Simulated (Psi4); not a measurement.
# C4H8S2 (1,3-dithiane): PBE0/6-31G(d) (spherical functions)

What is the vertical singlet–triplet gap of C4H8S2 (1,3-dithiane) at PBE0/6-31G* (spherical functions)? 

Program for the calculation: Psi4 1.11.

### Step 1. The system as given

C4H8S2: 14 atoms, total charge 0, spin state singlet. As SMILES, `C1CSCSC1`. The coordinates come from a PBE0-D4/def2-TZVP relaxation. This is one conformer, not always the lowest.

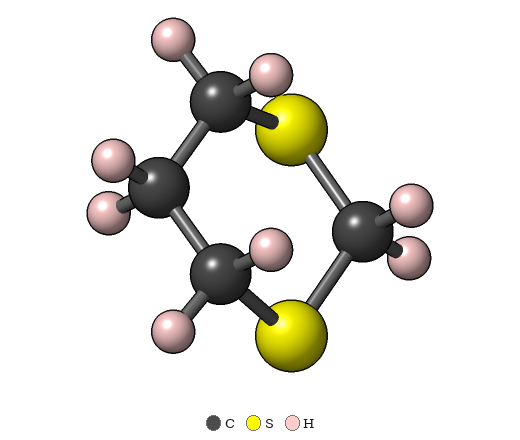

The structure, seen from a chosen angle (carbon dark grey, sulfur yellow, hydrogen pink).

### Step 2. A single-point energy at PBE0/6-31G(d) (spherical functions)

c4h8s2.dat reads:

```
memory 2.2 GB

molecule geom {
  C      1.256860     0.040180    -0.196830
  C      0.416360     1.305280    -0.170760
  S     -1.126430     1.188800    -1.099580
  C     -1.858430    -0.204000    -0.228720
  S     -0.906090    -1.728350    -0.288060
  C      0.600660    -1.134640     0.508000
  H      1.481600    -0.230780    -1.231840
  H      2.209460     0.251520     0.304210
  H      0.189930     1.594840     0.861300
  H      0.957770     2.135640    -0.628470
  H     -2.054570     0.070550     0.811470
  H     -2.814020    -0.410640    -0.712050
  H      1.269940    -1.997210     0.521250
  H      0.376950    -0.881190     1.550100
  symmetry c1
  no_reorient
  no_com
}

set reference rks
set puream true
set e_convergence 1e-09
set d_convergence 1e-08
set scf_type pk
set dft_radial_points 99
set dft_spherical_points 590

e, wfn = energy("pbe0/6-31G*", return_wfn=True)
oeprop(wfn, "QUADRUPOLE", "LOWDIN_CHARGES", "DIPOLE")
```

The run is started by

```sh
psi4 -n 1 c4h8s2.dat c4h8s2.out
```

c4h8s2.out, cut to the lines that bear on the results:

```text
[...]
  Running in c1 symmetry.
[...]
  Nuclear repulsion =  379.740440734128413
[...]
  Multiplicity = 1
[...]
  Nalpha       = 32
  Nbeta        = 32
[...]
    Number of basis functions: 108
[...]
   @RKS iter   1:  -952.86366032750288    4.56351e-03   6.28776e-03 ADIIS/DIIS
[...]
   @RKS iter  11:  -953.11779927415921   -7.27596e-12   6.72733e-09 DIIS
[...]
    Orbital Energies [Eh]
    ---------------------
    Doubly Occupied:
       1A    -89.012607     2A    -89.012601     3A    -10.281460
       4A    -10.260501     5A    -10.260474     6A    -10.239803
       7A     -7.995564     8A     -7.995555     9A     -5.932868
      10A     -5.932845    11A     -5.929423    12A     -5.929412
      13A     -5.922342    14A     -5.922335    15A     -0.877418
      16A     -0.797260    17A     -0.791790    18A     -0.655341
      19A     -0.651096    20A     -0.577851    21A     -0.502356
      22A     -0.474492    23A     -0.450707    24A     -0.449381
      25A     -0.424158    26A     -0.394674    27A     -0.385912
      28A     -0.370369    29A     -0.322330    30A     -0.319497
      31A     -0.241701    32A     -0.225767
[...]
  @RKS Final Energy:  -953.11779927415921
   => Energetics <=
    Nuclear Repulsion Energy =            379.7404407341284127
    One-Electron Energy =               -2065.9917684348038165
    Two-Electron Energy =                 790.4230539572605494
    DFT Exchange-Correlation Energy =     -57.2895255307443847
    Empirical Dispersion Energy =           0.0000000000000000
    VV10 Nonlocal Energy =                  0.0000000000000000
    Total Energy =                       -953.1177992741592107
[...]
 Multipole Moments:
 ------------------------------------------------------------------------------------
     Multipole            Electronic (a.u.)      Nuclear  (a.u.)        Total (a.u.)
 ------------------------------------------------------------------------------------
 L = 1.  Multiply by 2.5417464519 to convert [e a0] to [Debye]
 Dipole X            :         54.2383374          -53.6881775            0.5501600
 Dipole Y            :         15.4677395          -15.2295863            0.2381532
 Dipole Z            :         40.8749521          -40.1682642            0.7066879
 Magnitude           :                                                    0.9267150
 L = 2.  Multiply by 1.3450342976 to convert [e a0^2] to [Debye ang]
 Quadrupole XX       :       -352.5538663          316.9969811          -35.5568852
 Quadrupole XY       :        -21.4214065           21.7286130            0.3072066
[...]
```

Run time: 30 s. Hardware: 1 thread of Intel Xeon Platinum 8559C (Emerald Rapids), shared host; peak memory 1 GiB.

### Step 3. The triplet, same level

job.json reads:

```json
{
 "schema_name": "qcschema_input",
 "schema_version": 1,
 "molecule": {
  "schema_name": "qcschema_molecule",
  "schema_version": 2,
  "symbols": ["C", "C", "S", "C", "S", "C", "H", "H", "H", "H", "H", "H", "H", "H"],
  "geometry": [2.37512118, 0.0759292, -0.37195479, 0.78680637, 2.46662172, -0.32268963, -2.1286442, 2.24650642, -2.07790505, -3.51192372, -0.38550413, -0.43221816, -1.71226194, -3.26610815, -0.54435451, 1.13508289, -2.14415885, 0.95998087, 2.79981823, -0.436111, -2.32784023, 4.17527428, 0.47530391, 0.57487358, 0.35891568, 3.01381081, 1.62762111, 1.80992299, 4.0357747, -1.18763618, -3.8825746, 0.13332018, 1.53345606, -5.31772711, -0.77599714, -1.34557949, 2.39983879, -3.77417991, 0.98501974, 0.71233226, -1.66520776, 2.92926447],
  "molecular_charge": 0,
  "molecular_multiplicity": 3,
  "fix_symmetry": "c1"
 },
 "driver": "energy",
 "model": {
  "method": "pbe0",
  "basis": "6-31G*"
 },
 "keywords": {
  "reference": "uks",
  "puream": true,
  "e_convergence": 1e-09,
  "d_convergence": 1e-08,
  "scf_type": "pk",
  "dft_radial_points": 99,
  "dft_spherical_points": 590,
  "maxiter": 100,
  "scf_properties": ["LOWDIN_CHARGES", "QUADRUPOLE", "WIBERG_LOWDIN_INDICES"]
 }
}
```

The run is started by

```sh
psi4 --qcschema job.json -n 1 --memory 2200MB
```

stdout, cut to the lines that bear on the results:

```text
[...]
  Running in c1 symmetry.
[...]
  Nuclear repulsion =  379.740440818561353
[...]
  Multiplicity = 3
[...]
  Nalpha       = 33
  Nbeta        = 31
[...]
    Number of basis functions: 108
[...]
   @UKS iter   1:  -952.64725522024310    2.20969e-01   6.70437e-03 DIIS/ADIIS
[...]
   @UKS iter  16:  -952.93392649549912   -2.61480e-12   9.04987e-09 DIIS
[...]
   @S^2 Observed:                2.007364221E+00
[...]
  @UKS Final Energy:  -952.93392649549912
   => Energetics <=
    Nuclear Repulsion Energy =            379.7404408185613534
    One-Electron Energy =               -2065.0999723801814980
    Two-Electron Energy =                 789.7021404894516081
    DFT Exchange-Correlation Energy =     -57.2765354233306496
    Empirical Dispersion Energy =           0.0000000000000000
    VV10 Nonlocal Energy =                  0.0000000000000000
    Total Energy =                       -952.9339264954991222
  UHF NO Occupations:
  HONO-2 :   31  A 1.9987290
  HONO-1 :   32  A 1.0000000
[...]
 Multipole Moments:
 ------------------------------------------------------------------------------------
     Multipole            Electronic (a.u.)      Nuclear  (a.u.)        Total (a.u.)
 ------------------------------------------------------------------------------------
 L = 1.  Multiply by 2.5417464519 to convert [e a0] to [Debye]
 Dipole X            :         -4.4697508            5.1357022            0.6659514
 Dipole Y            :         -1.2426214            1.5318893            0.2892679
 Dipole Z            :         -3.2532060            4.1122586            0.8590526
 Magnitude           :                                                    1.1247838
 L = 2.  Multiply by 1.3450342976 to convert [e a0^2] to [Debye ang]
 Quadrupole XX       :       -308.2337036          272.3712782          -35.8624254
 Quadrupole XY       :         -8.5071284            9.0757785            0.5686500
[...]
```

The result, in JSON:

```text
{
 "driver": "energy",
 "model": {
  "method": "pbe0",
  "basis": "6-31G*"
 },
 "success": true,
 "return_result": -952.9339264954991,
 "properties": {
  "calcinfo_nbasis": 108,
  "calcinfo_nmo": 108,
  "calcinfo_nalpha": 33,
  "calcinfo_nbeta": 31,
  "calcinfo_natom": 14,
  "nuclear_repulsion_energy": 379.74044081856135,
  "return_energy": -952.9339264954991,
  "scf_one_electron_energy": -2065.0999723801815,
  "scf_two_electron_energy": 789.7021404894516,
  "scf_xc_energy": -57.27653542333065,
  "scf_dipole_moment": [0.6659513806169057, 0.28926789121278906, 0.859052589624743],
  "scf_total_energy": -952.9339264954991,
  "scf_iterations": 16
 }
}
```

Wall time 60 s (1 thread of Intel Xeon Platinum 8559C (Emerald Rapids), shared host); peak memory 1 GiB.

### Step 4. What came out

At PBE0/6-31G* (spherical functions):

```
                                        quantity          value
                           singlet: total energy  -953.11780 Eh
                          singlet: dipole moment         2.36 D
                            singlet: HOMO energy       -6.14 eV
                            singlet: LUMO energy        0.79 eV
                          singlet: HOMO–LUMO gap        6.93 eV
                           triplet: total energy  -952.93393 Eh
                          triplet: dipole moment         2.86 D
     triplet: HOMO energy (highest over α and β)       -1.30 eV
                                   triplet: ⟨S²⟩          2.007
vertical energy of the triplet above the singlet       5.003 eV
```

What this shows: At this shape the triplet lies 5.00 eV (115 kcal/mol) above the singlet.
